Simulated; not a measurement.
## Electronic structure of H5NO2Si in real space

Input

```
crystal:
  periodic: [false, false, false]
  atoms:
    - {symbol: "N", position_ang: [-0.874760, 3.168074, 2.506625]}
    - {symbol: O, position_ang: [1.937688, 3.366937, 2.244798]}
    - {symbol: O, position_ang: [0.285506, 2.501437, 0.126272]}
    - {symbol: Si, position_ang: [0.713683, 3.576975, 1.332995]}
    - {symbol: H, position_ang: [-1.332923, 4.004031, 2.873009]}
    - {symbol: H, position_ang: [-1.565768, 2.591874, 2.023258]}
    - {symbol: H, position_ang: [-0.489019, 2.642277, 3.294168]}
    - {symbol: H, position_ang: [0.218876, 4.898805, 0.864250]}
    - {symbol: H, position_ang: [0.944239, 1.799256, 0.018123]}
basis:
  gaussian:
    orbitals: def2-TZVPD
hamiltonian:
  xc: pbe0
output:
  forces: true
  orbitals: {seedname: orbitals}
```

Run with:

```sh
dft run input.yaml --threads 2 --pin off --max-ram 4350MiB --events-out events.jsonl --progress --plain --runs-dir runs
```

Geometry: B3LYP/6-31G*.

Theory: isolated molecule in a Gaussian basis; Kohn-Sham density functional theory, functional PBE0.

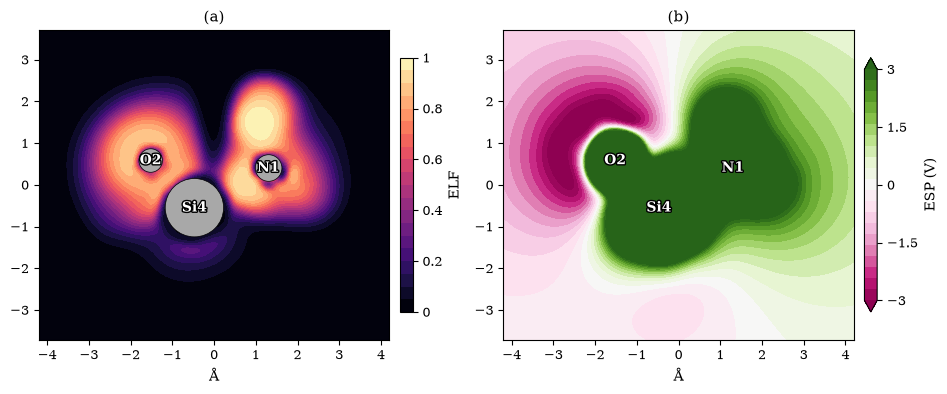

Figure 1. (a) ELF; (b) electrostatic potential on the plane of atoms N1, Si4 and O2. Grey discs cover the atomic cores in the ELF map.

Q: What do the fields say about this system?

A:
- Atoms in the plane: N, O and Si.
- Si–O (1.54 Å): the ELF peaks at about 0.85 between the atoms; a polar covalent bond.
- Si–N (2.02 Å): the ELF peaks at about 0.95 between the atoms (a polar covalent bond).
- The ELF also peaks beside O2, away from the bonds: lone-pair regions.
- In this plane, outside the dense part of the molecule, the potential is most negative (−3.5 V) near O2.

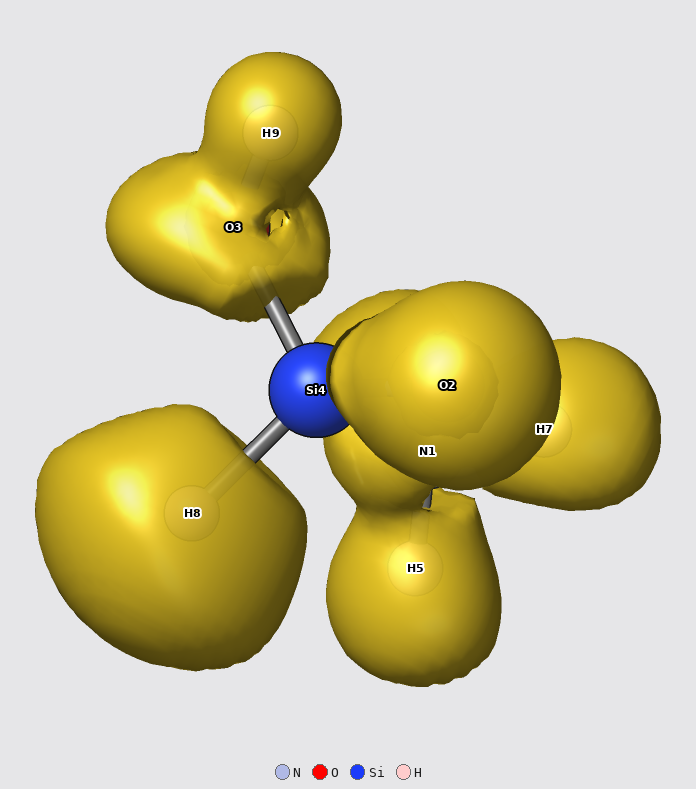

Figure 2. Isosurface of the electron localisation function at 0.75 (yellow), seen at an oblique angle. Only the valence region is drawn (cores and ρ < 0.01 e/Å³ removed).

Q: What do the ELF domains correspond to?

A: The surface consists of one region around a hydrogen nucleus, one region wrapped around O (its lone pairs, merged into a ring or cap), one joined region spread over several atoms (H, N), in which their bonds and any lone pairs are merged and one joined region spread over several atoms (H, O), in which their bonds and any lone pairs are merged.

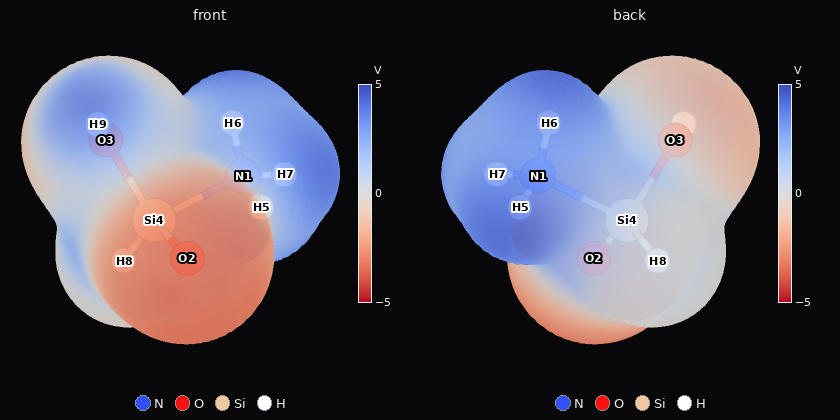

Figure 3. The electrostatic potential painted on the density surface at 0.004 e/bohr³, seen from the front and from behind; red is negative and blue positive.

Q: Where is the surface potential most negative and most positive?

A: The most negative region (about −3.3 V, or −76 kcal/mol for a unit charge) lies over O2, the most positive (about +4.1 V, or +95 kcal/mol for a unit charge) over H5 and H6. O2 is a likely acceptor of a hydrogen bond.

Timing: the run behind this (9 atoms in its input) took 5.1 s of wall time on 2 threads of Arm Neoverse V2. The host was shared, so the time is rough. The program was a development build.
